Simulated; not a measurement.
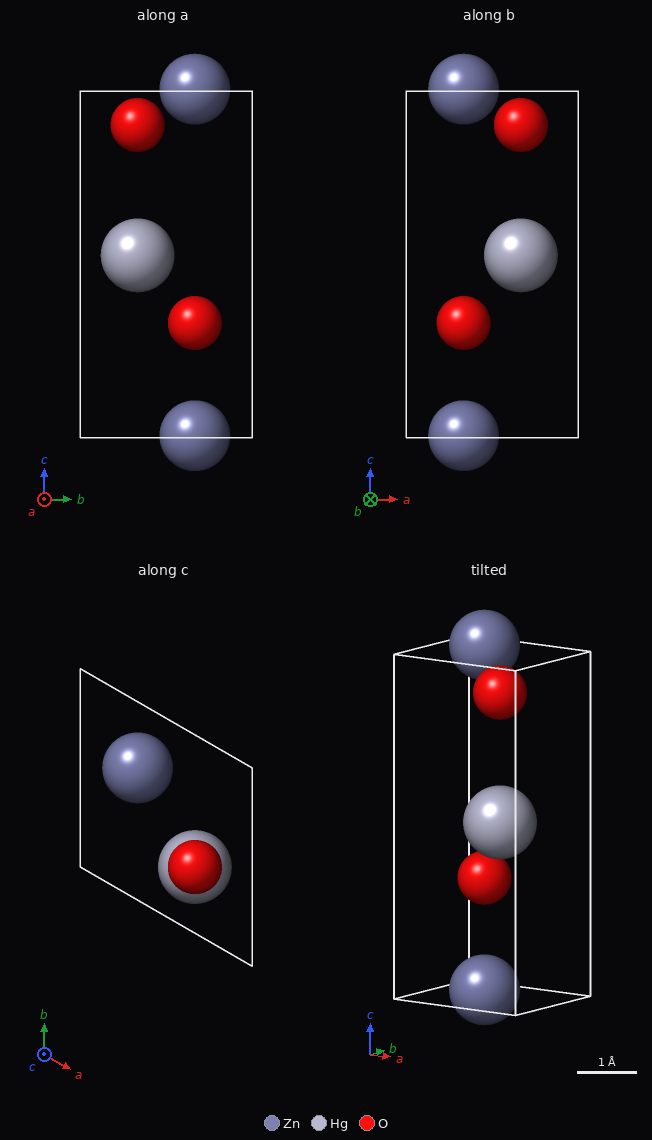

We look at a spheres-only model of the crystal along the a axis, along the b axis, along the c axis and slightly off an axis. The conventional unit cell is outlined; an atom on or near a face, edge or corner is repeated at each equivalent position.

Lattice parameters: a = 3.405 Å, b = 3.405 Å, c = 5.951 Å, α = 90.00°, β = 90.00°, γ = 120.00°. Put a along x and b in the xy plane.

Give the atomic positions as a POSCAR file, with free fractional coordinates to two decimals.

Answer.
```
Zn Hg O
1.0
     3.405    0.000    0.000
    -1.702    2.949    0.000
     0.000    0.000    5.951
Zn Hg O
1 1 2
Direct
  0.3333 0.6667 0.01
  0.6667 0.3333 0.53
  0.3333 0.6667 0.33
  0.6667 0.3333 0.90
```

The model was built from a structure type filled with these elements by a generator (whether the compound takes this form wasn't checked). The geometry comes from a coarse first relaxation with DFT PBE, scalar-relativistic, plane waves, PAW.

Cost: the PBE cell relaxation behind this (4 atoms in its input) took 33 s on one thread (processor not recorded). The program was a development build.
